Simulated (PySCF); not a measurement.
**Run report: AlH₃, geometry relaxation**

System: AlH₃.
Method: PBE0/def2-TZVP, RKS, dispersion D4 (PySCF 2.14.0).

The atoms were displaced at random from an optimised geometry. Figures and captions count atoms from 1; the log counts them from 0 in places.

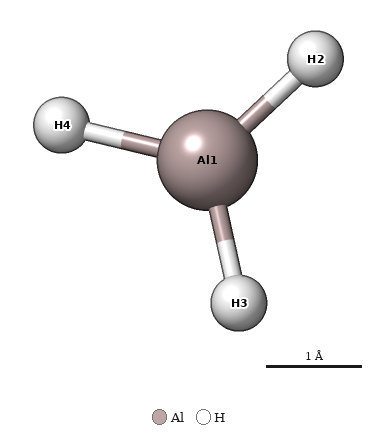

Figure 1. The starting structure (ball-and-stick view, seen at a tilt; atoms are numbered from 1 in the order of the input). Sticks mark near contacts. Bond lengths as drawn: Al–H 1.56 to 1.64 Å.

Results in brief:

- outcome: converged
- total energy: −244.079625 hartree
- dispersion energy: −0.000876 hartree
- basis functions: 55
- HOMO: −8.58 eV
- LUMO: −1.75 eV
- dipole moment: 0.00 D
- hardware: 1 thread of Intel Xeon (Granite Rapids), 32 GiB of memory available, shared host
- wall time: 9.6 s
- peak memory: 0.57 GiB

Input file (job.py):
```python
from pyscf import gto, dft
from pyscf.geomopt.geometric_solver import kernel as optimise

system = gto.M(
    atom='geometry.xyz',
    verbose=3,
    max_memory=1860,
    charge=0,
    basis='def2-tzvp',
)

mf = dft.RKS(system, xc='pbe0')
mf = mf.density_fit(auxbasis='def2-universal-jkfit')
mf.disp = 'd4'
mf.conv_tol = 1e-09
mf.grids.level = 4
mf.max_cycle = 100
converged, mol_eq = optimise(mf, maxsteps=100)
print('converged:', converged)
print(mol_eq.tostring())

mf.reset(mol_eq)
system = mol_eq
mf.kernel()
e_tot = mf.e_tot
print(f'total energy: {e_tot:.8f} hartree')
```

File geometry.xyz:
```
4

Al     0.016371     0.013661     0.017832
H      0.572269     0.706082     1.304304
H     -1.330402    -0.801698     0.112713
H      0.753669     0.107676    -1.438561
```

Command:
```bash
OMP_NUM_THREADS=1 python job.py
```

Log:
```
#|     Arguments passed to driver run_optimizer():      |#
customengine              <pyscf.geomopt.geometric_solver.PySCFEngine object>
maxiter                   100
----------------------------------------------------------
Custom engine selected.
Bonds will be generated from interatomic distances less than 1.20 times sum of covalent radii
12 internal coordinates being used (instead of 12 Cartesians)
Internal coordinate system (atoms numbered from 1):
Distance 1-2
Distance 1-3
Distance 1-4
Angle 2-1-4
Angle 3-1-4
Out-of-Plane 1-2-3-4
Translation-X 1-4
Translation-Y 1-4
Translation-Z 1-4
Rotation-A 1-4
Rotation-B 1-4
Rotation-C 1-4
<class 'geometric.internal.Distance'> : 3
<class 'geometric.internal.Angle'> : 2
<class 'geometric.internal.OutOfPlane'> : 1
<class 'geometric.internal.TranslationX'> : 1
<class 'geometric.internal.TranslationY'> : 1
<class 'geometric.internal.TranslationZ'> : 1
<class 'geometric.internal.RotationA'> : 1
<class 'geometric.internal.RotationB'> : 1
<class 'geometric.internal.RotationC'> : 1
> ===== Optimization Info: ====
> Job type: Energy minimization
> Maximum number of optimization cycles: 100
> Initial / maximum trust radius (Angstrom): 0.100 / 0.300
> Convergence Criteria:
> Will converge when all 5 criteria are reached:
>  |Delta-E| < 1.00e-06
>  RMS-Grad  < 3.00e-04
>  Max-Grad  < 4.50e-04
>  RMS-Disp  < 1.20e-03
>  Max-Disp  < 1.80e-03
> === End Optimization Info ===

Geometry optimization cycle 1
Cartesian coordinates (Angstrom)
 Atom        New coordinates             dX        dY        dZ
  Al   0.016371   0.013661   0.017832    0.000000  0.000000  0.000000
   H   0.572269   0.706082   1.304304    0.000000 -0.000000  0.000000
   H  -1.330402  -0.801698   0.112713    0.000000  0.000000  0.000000
   H   0.753669   0.107676  -1.438561    0.000000 -0.000000  0.000000

WARN: Mole.unit (angstrom) is changed to Bohr

converged SCF energy = -244.078759394163
--------------- DFRKS_Scanner gradients ---------------
         x                y                z
0 Al    -0.0021087478     0.0018550932     0.0152799886
1 H    -0.0036654530    -0.0030784640    -0.0038551433
2 H     0.0020503105     0.0014635200    -0.0002990804
3 H     0.0037235079    -0.0002402454    -0.0111261395
----------------------------------------------
cycle 1: E = -244.078759394  dE = -244.079  norm(grad) = 0.020574
Step    0 : Gradient = 1.029e-02/1.554e-02 (rms/max) Energy = -244.0787593942
Hessian Eigenvalues: 4.50000e-02 5.00000e-02 5.00000e-02 ... 1.43647e-01 1.60000e-01 1.60000e-01

Geometry optimization cycle 2
Cartesian coordinates (Angstrom)
 Atom        New coordinates             dX        dY        dZ
  Al   0.004606   0.019164   0.006002   -0.011765  0.005503 -0.011830
   H   0.605556   0.718998   1.294523    0.033287  0.012916 -0.009781
   H  -1.340162  -0.819113   0.089450   -0.009760 -0.017415 -0.023263
   H   0.741923   0.106676  -1.393670   -0.011746 -0.001000  0.044891
converged SCF energy = -244.079553532269
--------------- DFRKS_Scanner gradients ---------------
         x                y                z
0 Al     0.0007198849     0.0019692817     0.0009489940
1 H     0.0000322858    -0.0003876851     0.0000486684
2 H     0.0001733862    -0.0005742474    -0.0009889525
3 H    -0.0009258238    -0.0010073296    -0.0000090246
----------------------------------------------
cycle 2: E = -244.079553532  dE = -0.000794138  norm(grad) = 0.00294286
Step    1 : Displace = 3.454e-02/4.641e-02 (rms/max) Trust = 1.000e-01 (=) Grad = 1.471e-03/2.301e-03 (rms/max) E (change) = -244.0795535323 (-7.941e-04) Quality = 0.985
Hessian Eigenvalues: 4.61061e-02 5.00000e-02 5.00000e-02 ... 1.40615e-01 1.56294e-01 1.82483e-01

Geometry optimization cycle 3
Cartesian coordinates (Angstrom)
 Atom        New coordinates             dX        dY        dZ
  Al   0.013254   0.001372   0.002662    0.008647 -0.017792 -0.003339
   H   0.598002   0.720873   1.290159   -0.007554  0.001876 -0.004364
   H  -1.345694  -0.812833   0.099051   -0.005532  0.006280  0.009601
   H   0.746374   0.116312  -1.395554    0.004450  0.009636 -0.001884
converged SCF energy = -244.079590883746
--------------- DFRKS_Scanner gradients ---------------
         x                y                z
0 Al     0.0018612235    -0.0004808132    -0.0002136307
1 H    -0.0004082994     0.0003554360     0.0003001696
2 H    -0.0003899330     0.0001902177    -0.0003882254
3 H    -0.0010633802    -0.0000648774     0.0003012376
----------------------------------------------
cycle 3: E = -244.079590884  dE = -3.73515e-05  norm(grad) = 0.00238512
Step    2 : Displace = 1.379e-02/2.006e-02 (rms/max) Trust = 1.414e-01 (+) Grad = 1.193e-03/1.934e-03 (rms/max) E (change) = -244.0795908837 (-3.735e-05) Quality = 0.657
Hessian Eigenvalues: 5.00000e-02 5.00000e-02 5.00000e-02 ... 1.38967e-01 1.44989e-01 1.84596e-01

Geometry optimization cycle 4
Cartesian coordinates (Angstrom)
 Atom        New coordinates             dX        dY        dZ
  Al   0.005329   0.008458  -0.002421   -0.007925  0.007086 -0.005083
   H   0.598129   0.715711   1.287832    0.000127 -0.005163 -0.002327
   H  -1.346029  -0.815427   0.106700   -0.000335 -0.002594  0.007649
   H   0.754524   0.116983  -1.395773    0.008150  0.000671 -0.000219
converged SCF energy = -244.079620917392
--------------- DFRKS_Scanner gradients ---------------
         x                y                z
0 Al     0.0004326493     0.0003088183    -0.0003274114
1 H    -0.0002110620    -0.0000968138     0.0002935814
2 H    -0.0000683634    -0.0000509393     0.0001258922
3 H    -0.0001536090    -0.0001611443    -0.0000924248
----------------------------------------------
cycle 4: E = -244.079620917  dE = -3.00336e-05  norm(grad) = 0.000781719
Step    3 : Displace = 8.705e-03/1.179e-02 (rms/max) Trust = 1.414e-01 (=) Grad = 3.909e-04/6.243e-04 (rms/max) E (change) = -244.0796209174 (-3.003e-05) Quality = 1.002
Hessian Eigenvalues: 4.99999e-02 5.00000e-02 5.00000e-02 ... 1.38539e-01 1.42853e-01 1.83714e-01

Geometry optimization cycle 5
Cartesian coordinates (Angstrom)
 Atom        New coordinates             dX        dY        dZ
  Al   0.003073   0.007057  -0.000530   -0.002256 -0.001401  0.001891
   H   0.601703   0.717335   1.284830    0.003574  0.001624 -0.003002
   H  -1.347947  -0.817032   0.104621   -0.001918 -0.001605 -0.002079
   H   0.755143   0.118369  -1.392566    0.000619  0.001386  0.003208
converged SCF energy = -244.079625300554
--------------- DFRKS_Scanner gradients ---------------
         x                y                z
0 Al     0.0000152542     0.0000964409     0.0000991523
1 H     0.0000022374    -0.0000152042     0.0000130940
2 H    -0.0000080589    -0.0000369586    -0.0000442106
3 H    -0.0000098010    -0.0000443328    -0.0000684151
----------------------------------------------
cycle 5: E = -244.079625301  dE = -4.38316e-06  norm(grad) = 0.000172916
Step    4 : Displace = 3.815e-03/4.916e-03 (rms/max) Trust = 2.000e-01 (+) Grad = 8.646e-05/1.392e-04 (rms/max) E (change) = -244.0796253006 (-4.383e-06) Quality = 1.035
Hessian Eigenvalues: 4.99996e-02 5.00000e-02 5.00000e-02 ... 1.37804e-01 1.42290e-01 2.04455e-01

Geometry optimization cycle 6
Cartesian coordinates (Angstrom)
 Atom        New coordinates             dX        dY        dZ
  Al   0.002985   0.006453  -0.000915   -0.000088 -0.000604 -0.000385
   H   0.601567   0.717236   1.284212   -0.000136 -0.000099 -0.000619
   H  -1.348259  -0.816906   0.105312   -0.000312  0.000126  0.000691
   H   0.755697   0.118949  -1.392234    0.000554  0.000580  0.000331
converged SCF energy = -244.079625480255
--------------- DFRKS_Scanner gradients ---------------
         x                y                z
0 Al     0.0000004601     0.0000029886    -0.0000046980
1 H    -0.0000001377    -0.0000014575    -0.0000015122
2 H     0.0000018980    -0.0000002202    -0.0000002765
3 H    -0.0000025921    -0.0000013654     0.0000061068
----------------------------------------------
cycle 6: E = -244.07962548  dE = -1.79701e-07  norm(grad) = 9.23301e-06
```

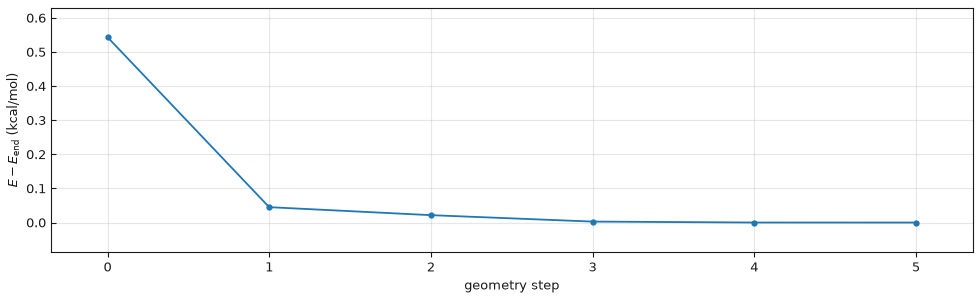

Figure 2. Progress of the relaxation, step by step (steps are counted from 0).

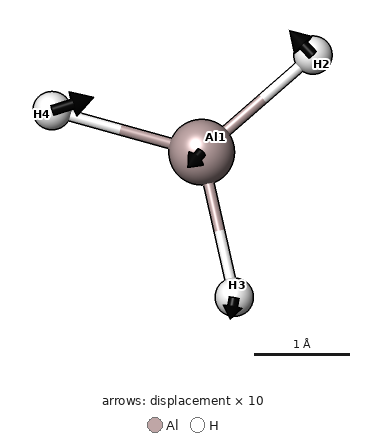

Figure 3. The starting structure with the displacements as black arrows, magnified 10 times (ball-and-stick view, seen on its broad side). The two geometries are laid on each other by the best rigid fit. The largest move after the best rigid fit is that of H4, 0.048 Å. Largest moves by element: H 0.048 Å, Al 0.024 Å. Among the contacts that change: Al1–H4 1.635 → 1.586 Å, Al1–H2 1.563 → 1.586 Å, Al1–H3 1.577 → 1.586 Å. Among the angles that change: H2–Al1–H4 123.2° → 120.0°, H3–Al1–H4 117.9° → 120.0°. Over 5 geometry steps the energy falls by 0.54 kcal/mol. The largest force component goes from 0.79 to 0.00031 eV/Å. (Atoms are counted from 1 in the order of the input.)

```
Step    5 : Displace = 7.540e-04/8.818e-04 (rms/max) Trust = 2.828e-01 (+) Grad = 4.617e-06/6.773e-06 (rms/max) E (change) = -244.0796254803 (-1.797e-07) Quality = 0.995
Hessian Eigenvalues: 4.99996e-02 5.00000e-02 5.00000e-02 ... 1.37804e-01 1.42290e-01 2.04455e-01
Converged! =D

converged: True
Al          0.00298474        0.00645315       -0.00091488
H           0.60156651        0.71723564        1.28421169
H          -1.34825914       -0.81690587        0.10531237
H           0.75569727        0.11894858       -1.39223438
converged SCF energy = -244.079625480254
total energy: -244.07962548 hartree
```

Trajectory as extended XYZ (Å, eV, eV/Å), 6 frames, from step=0 to step=5:
```
4
Properties=species:S:1:pos:R:3:forces:R:3 step=0 energy=-6641.72140
Al    0.0164    0.0137    0.0178    0.1084  -0.0954  -0.7857
H     0.5723    0.7061    1.3043    0.1885   0.1583   0.1982
H    -1.3304   -0.8017    0.1127   -0.1054  -0.0753   0.0154
H     0.7537    0.1077   -1.4386   -0.1915   0.0124   0.5721
4
Properties=species:S:1:pos:R:3:forces:R:3 step=1 energy=-6641.74301
Al    0.0046    0.0192    0.0060   -0.0370  -0.1013  -0.0488
H     0.6056    0.7190    1.2945   -0.0017   0.0199  -0.0025
H    -1.3402   -0.8191    0.0895   -0.0089   0.0295   0.0509
H     0.7419    0.1067   -1.3937    0.0476   0.0518   0.0005
4
Properties=species:S:1:pos:R:3:forces:R:3 step=2 energy=-6641.74402
Al    0.0133    0.0014    0.0027   -0.0957   0.0247   0.0110
H     0.5980    0.7209    1.2902    0.0210  -0.0183  -0.0154
H    -1.3457   -0.8128    0.0991    0.0201  -0.0098   0.0200
H     0.7464    0.1163   -1.3956    0.0547   0.0033  -0.0155
4
Properties=species:S:1:pos:R:3:forces:R:3 step=3 energy=-6641.74484
Al    0.0053    0.0085   -0.0024   -0.0222  -0.0159   0.0168
H     0.5981    0.7157    1.2878    0.0109   0.0050  -0.0151
H    -1.3460   -0.8154    0.1067    0.0035   0.0026  -0.0065
H     0.7545    0.1170   -1.3958    0.0079   0.0083   0.0048
4
Properties=species:S:1:pos:R:3:forces:R:3 step=4 energy=-6641.74496
Al    0.0031    0.0071   -0.0005   -0.0008  -0.0050  -0.0051
H     0.6017    0.7173    1.2848   -0.0001   0.0008  -0.0007
H    -1.3479   -0.8170    0.1046    0.0004   0.0019   0.0023
H     0.7551    0.1184   -1.3926    0.0005   0.0023   0.0035
4
Properties=species:S:1:pos:R:3:forces:R:3 step=5 energy=-6641.74496
Al    0.0030    0.0065   -0.0009    0.0000  -0.0002   0.0002
H     0.6016    0.7172    1.2842    0.0000   0.0001   0.0001
H    -1.3483   -0.8169    0.1053   -0.0001   0.0000   0.0000
H     0.7557    0.1189   -1.3922    0.0001   0.0001  -0.0003
```

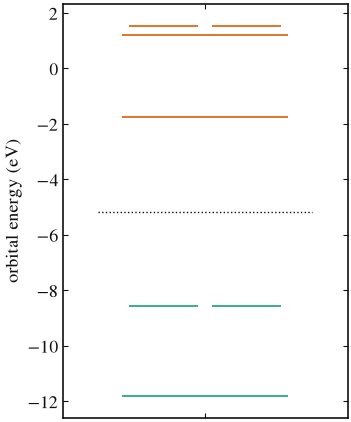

Figure 4. Orbital energies near the frontier; the dotted line parts filled from empty levels, and levels within 0.02 eV of each other stand side by side. Highest filled −8.58 eV, lowest empty −1.75 eV, 6.83 eV apart.
